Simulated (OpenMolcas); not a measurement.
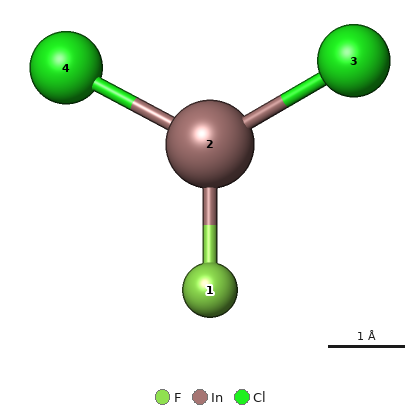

**Figure 1.** The structure (ball-and-stick view, seen at an oblique angle; atoms are numbered from 1 in the order of the input). Sticks mark near contacts.

**InCl$_{2}$F: single-point calculation (part 1 of 2)**

- system: InCl$_{2}$F
- method: RASSCF/ANO-RCC-VDZ, DKH2 (OpenMolcas 26.06)

The geometry comes from this level: PBE0-D4/def2-TZVP.

Input file:
```
&GATEWAY
  Coord
  4
  bohr
  F      0.43633776     1.87479729     3.17266119
  In     0.03609377     0.01738548     0.06727425
  Cl     2.26804929    -3.65340752    -0.37000838
  Cl    -2.63560103     1.64727426    -2.90828851
  Basis = ANO-RCC-VDZ
  Group = NoSym
  RICD

&SEWARD

&RASSCF
  FileOrb = $CurrDir/step2.RasOrb
  Spin = 1
  Nactel = 6 2 2
  Inactive = 43
  Ras1 = 3
  Ras2 = 0
  Ras3 = 3
  OrbListing = Nothing
```

Machine: 1 thread of AMD EPYC (Zen 3), 192 GiB of memory available, shared host.

Run as:
```bash
export MOLCAS_MEM=1860
pymolcas step15.inp > step15.log
```

Output:
```
--- Start Module: gateway ---

                                              &GATEWAY

                       available to each process: 1.9 GB of memory, 1 thread

++    Symmetry information:
      ---------------------

                    Character Table for C1

                             E
                    a        1  x, y, xy, Rz, z, xz, Ry, yz, Rx, I
--

++    Basis set information:
      ----------------------

      Basis set label: F.ANO-RCC...3S2P.

      Electronic valence basis set:
      ------------------
      Associated Effective Charge   9.000000 au
      Associated Actual Charge      9.000000 au
      Nuclear Model: Point charge

      Shell  nPrim  nBasis  Cartesian Spherical Contaminant
         s      14       3        X
         p       9       2        X

      Basis set label: IN.ANO-RCC...6S5P2D.

      Electronic valence basis set:
      ------------------
      Associated Effective Charge  49.000000 au
      Associated Actual Charge     49.000000 au
      Nuclear Model: Point charge

      Shell  nPrim  nBasis  Cartesian Spherical Contaminant
         s      22       6        X
         p      19       5        X
         d      13       2                 X

      Basis set label: CL.ANO-RCC...4S3P.

      Electronic valence basis set:
      ------------------
      Associated Effective Charge  17.000000 au
      Associated Actual Charge     17.000000 au
      Nuclear Model: Point charge

      Shell  nPrim  nBasis  Cartesian Spherical Contaminant
         s      17       4        X
         p      12       3        X
--

++    Molecular structure info:
      -------------------------

                    ************************************************
                    **** Cartesian Coordinates / bohr, angstrom ****
                    ************************************************

     Center  Label                x              y              z                     x              y              z
        1      F1               0.436338       1.874797       3.172661              0.230900       0.992100       1.678900
        2      IN2              0.036094       0.017385       0.067274              0.019100       0.009200       0.035600
        3      CL3              2.268049      -3.653408      -0.370008              1.200200      -1.933300      -0.195800
        4      CL4             -2.635601       1.647274      -2.908289             -1.394700       0.871700      -1.539000

                    ***************************************
                    *    InterNuclear Distances / bohr    *
                    ***************************************

               1 F1            2 IN2           3 CL3           4 CL4
    1 F1       0.000000
    2 IN2      3.640550        0.000000
    3 CL3      6.816650        4.318282        0.000000
    4 CL4      6.816636        4.318387        7.654141        0.000000

                    *******************************************
                    *    InterNuclear Distances / angstrom    *
                    *******************************************

               1 F1            2 IN2           3 CL3           4 CL4
    1 F1       0.000000
    2 IN2      1.926496        0.000000
    3 CL3      3.607216        2.285137        0.000000
    4 CL4      3.607208        2.285192        4.050397        0.000000
--

            Nuclear Potential Energy            589.57990021 au

--- Stop Module: gateway /rc=_RC_ALL_IS_WELL_ ---
--- Module gateway spent 6 seconds ---

--- Start Module: seward ---

                                              &SEWARD

                       available to each process: 1.9 GB of memory, 1 thread

               SEWARD will generate:
                  Multipole Moment integrals up to order  2
                  Kinetic Energy integrals
                  Nuclear Attraction integrals (point charge)
                  One-Electron Hamiltonian integrals
                  Velocity integrals
                  Relativistic Douglas-Kroll-Hess integrals:
                    - Parametrization         : EXP
                    - DKH order of Hamiltonian: 2
                    - DKH order of Properties : 0
                         - multipole moment operators
                         - electric potential operators
                         - contact operators
                  Orbital angular momentum around ( -0.0020  -0.1596  -0.2288 )
                  Velocity quadrupole around ( -0.0020  -0.1596  -0.2288 )
                  Atomic mean-field integrals
                  RI decomposed two-electron repulsion integrals stored Cholesky style
                   - acCD auxiliary basis
                   - CD Threshold:   1.00E-04

                   Integrals are discarded if absolute value <: 1.00E-14
                   Integral cutoff threshold is set to       <: 1.00E-16

            Nuclear Potential Energy            589.57990021 au

      Basis set specifications :
      Symmetry species         a
      Basis functions           66

--- Stop Module: seward /rc=_RC_ALL_IS_WELL_ ---
--- Module seward spent 3 seconds ---

--- Start Module: rasscf ---

                                              &RASSCF

                       available to each process: 1.9 GB of memory, 1 thread

      Header of the ONEINT file:
      --------------------------

      OrdInt status: non-squared

      Cartesian coordinates in angstrom:
      -----------------------------------------------------
      No.  Label        X            Y            Z
      -----------------------------------------------------
       1   F1         0.23090000   0.99210000   1.67890000
       2   IN2        0.01910000   0.00920000   0.03560000
       3   CL3        1.20020000  -1.93330000  -0.19580000
       4   CL4       -1.39470000   0.87170000  -1.53900000
      -----------------------------------------------------
      Nuclear repulsion energy =  589.57990021

++    Wave function specifications:
      -----------------------------

      Number of closed shell electrons          86
      Number of electrons in active shells       6
      Max number of holes in RAS1 space          2
      Max nr of electrons in RAS3 space          2
      Number of inactive orbitals               43
      Number of active orbitals                  6
      Number of secondary orbitals              17
      Spin quantum number                      0.0
      State symmetry                             1
--

++    Orbital specifications:
      -----------------------

      Symmetry species                           1
                                                 a
      Frozen orbitals                            0
      Inactive orbitals                         43
      Active orbitals                            6
      RAS1 orbitals                              3
      RAS2 orbitals                              0
      RAS3 orbitals                              3
      Secondary orbitals                        17
      Deleted orbitals                           0
      Number of basis functions                 66
--

++    CI expansion specifications:
      ----------------------------

      Number of CSFs                            55
      Number of spin combinations               64
      Number of determinants                   118
      Number of root(s) required                 1
      Root chosen for geometry opt.              1
      CI root used                               1

      highest root included in the CI            1
      max. size of the explicit Hamiltonian     55
--

++    Optimization specifications:
      ----------------------------

      RASSCF algorithm: LK RI/DF
      Maximum number of macro iterations       200
      Maximum number of SX iterations          100
      Threshold for RASSCF energy            1.000E-08
      Threshold for max MO rotation          1.000E-01
      Threshold for max BLB element          1.000E-04
      Level shift parameter                  5.000E-01
      Make Quasi-Newton update
--

      The MO-coefficients are taken from the file:
      step2.RasOrb
      Title: RASSCF average (pseudo-natural) orbitals

      Total molecular charge    0.00

      ************************************************************************************************************************
      *                                            Wave function control section                                             *
      ************************************************************************************************************************

                                         RASSCF iterations: Energy and convergence statistics
                                         ----------------------------------------------------

          iter iter root      energy       change     param      element    value   shift minimum  type update hh:mm:ss
 Nr of preliminary CI iterations:   1
      Total energies have been shifted. Add                -6000.00 au
        1   1   15    1  -898.57540700    0.00E+00  -5.03E-01*   9  49 1 -7.74E-03*  0.00   0.00    SX    NO    0:00:00
 ###############################################################################
 ###    WARNING: Large orbital rotation.                                     ###
 ###############################################################################
      Molecular orbital  49 of symmetry 1 MO space 2  weight is    0.147993
 ###############################################################################
 ###    WARNING: Large orbital rotation.                                     ###
 ###############################################################################
      Molecular orbital  66 of symmetry 1 MO space 3  weight is    0.315295
        2   1   28    1  -898.57617524   -7.68E-04* -8.27E-01*  46  66 1  6.20E-03*  0.00   0.00    SX    NO    0:00:00
        3   1   14    1  -898.58498891   -8.81E-03*  4.50E-01*  46  66 1 -3.13E-02*  0.00   0.00    SX    NO    0:00:00
 ###############################################################################
 ###    WARNING: Large orbital rotation.                                     ###
 ###############################################################################
      Molecular orbital  38 of symmetry 1 MO space 1  weight is    0.071069
 ###############################################################################
 ###    WARNING: Large orbital rotation.                                     ###
 ###############################################################################
      Molecular orbital  44 of symmetry 1 MO space 2  weight is    0.032312
 ###############################################################################
 ###    WARNING: Large orbital rotation.                                     ###
 ###############################################################################
      Molecular orbital  48 of symmetry 1 MO space 2  weight is    0.061303
        4   1  101    1  -898.59721257   -1.22E-02*  9.64E-01*  38  44 1 -1.31E-02*  0.00   0.00    SX    NO    0:00:00
 ###############################################################################
 ###    WARNING: Large orbital rotation.                                     ###
 ###############################################################################
      Molecular orbital  38 of symmetry 1 MO space 1  weight is    0.232775
 ###############################################################################
 ###    WARNING: Large orbital rotation.                                     ###
 ###############################################################################
      Molecular orbital  44 of symmetry 1 MO space 2  weight is    0.199660
 ###############################################################################
 ###    WARNING: Large orbital rotation.                                     ###
 ###############################################################################
      Molecular orbital  48 of symmetry 1 MO space 2  weight is    0.096758
        5   1   62    1  -898.59181906    5.39E-03* -8.76E-01*  39  48 1 -8.43E-03*  0.00   0.00    SX    NO    0:00:00
 ###############################################################################
 ###    WARNING: Large orbital rotation.                                     ###
 ###############################################################################
      Molecular orbital  38 of symmetry 1 MO space 1  weight is    0.370541
 ###############################################################################
 ###    WARNING: Large orbital rotation.                                     ###
 ###############################################################################
      Molecular orbital  44 of symmetry 1 MO space 2  weight is    0.262560
 ###############################################################################
 ###    WARNING: Large orbital rotation.                                     ###
 ###############################################################################
      Molecular orbital  48 of symmetry 1 MO space 2  weight is    0.040938
        6   1   13    1  -898.59196415   -1.45E-04* -7.93E-01*  44  61 1  5.44E-03*  0.00   0.00    SX    NO    0:00:00
 ###############################################################################
 ###    WARNING: Large orbital rotation.                                     ###
```

Time and hardware: the OpenMolcas run behind this (4 atoms in its input) took 26 s (wall time) on one thread of AMD EPYC 7R43 (Zen 3). The machine was shared with other jobs, which can slow a run.
